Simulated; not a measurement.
The phonon branches computed for NaI(001) slab, 2 layers.

Computed with an electronic-structure code: DFT PBE, scalar-relativistic, plane waves, PAW. Run with cutoff 420 eV, 4×4×1 k-mesh, 2×2×1 q-mesh, fixed occupations. Values taken over the cell's volume include its vacuum. The program's warnings: phonon interpolation lacks quadrupole term, symmetry narrowed by fft grid and vibrations at or below zero. In a sheet or slab the interpolated bending branch near Γ is rough, since the rotational sum rule isn't imposed. Spin-orbit coupling is left out, which can matter for the heavy elements here. The starting cell was built on a prototype and not taken from a measurement.

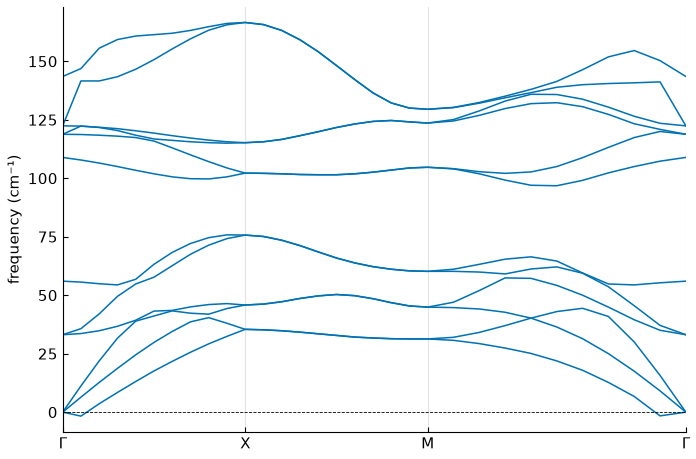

Phonon branches along the path.

**Question.** Describe the result.

With 4 atoms in the cell there are 12 branches, three of them acoustic and zero at Γ. The masses differ by a factor of 5.5 (I against Na): the 6 top branches, three for each Na, split off, and on this path no mode lies between 76 and 97 cm⁻¹. On this path the spectrum ends at 167 cm⁻¹ (at X). The lowest value on the path is -1.7 cm⁻¹ between Γ and X (imaginary, drawn negative).

Cost of the run (DFPT phonons, PBE, NaI, 4 atoms, k-mesh 4×4×1, cutoff 420 eV, q-mesh 2×2×1): 1.8 min of wall time on 8 threads of Arm Neoverse V1, shared host.

[Hosts, paths, dates, database ids (printed as entryN), source tags and the programs' standing remarks are cut or masked in the printed files.]
